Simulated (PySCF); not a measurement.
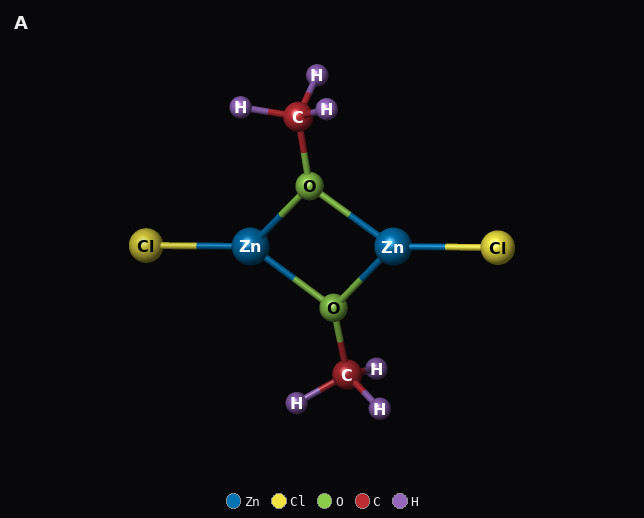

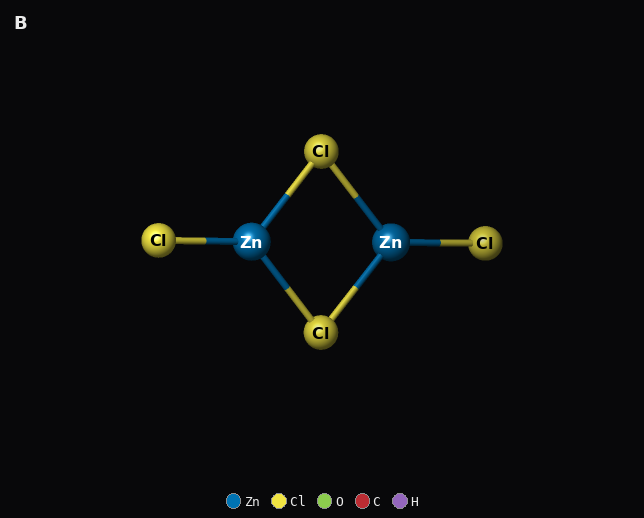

Two related species, optimised with PBE0-D3(BJ)/def2-SVP; properties computed with PySCF 2.14.0. Both: charge 0, singlet.

**What are A and B?**

A is (ClZn-mu-OMe)2, B is (ClZn-mu-Cl)2.

Compare them. With B3LYP/def2-SVPD: dipole moment (D), HOMO–LUMO gap (eV), HOMO energy (Kohn–Sham orbital) (eV), lowest vertical singlet excitation (eV), mean static polarisability (bohr³).

```tsv
quantity	A	B
dipole moment (D)	0.12	0.05
HOMO–LUMO gap (eV)	6.44	6.32
HOMO energy (Kohn–Sham orbital) (eV)	−8.16	−8.74
lowest vertical singlet excitation (eV)	5.48	5.40
mean static polarisability (bohr³)	104.6	100.2
```

Each is one conformer, and no frequency run is at hand to confirm it as a minimum.

Time and hardware: 4 timed runs behind this (inputs of 6 to 14 atoms) took 45 s to 8.1 min of wall time each, on one thread of Arm Neoverse V1. The hosts were shared with other jobs, which can slow a run.
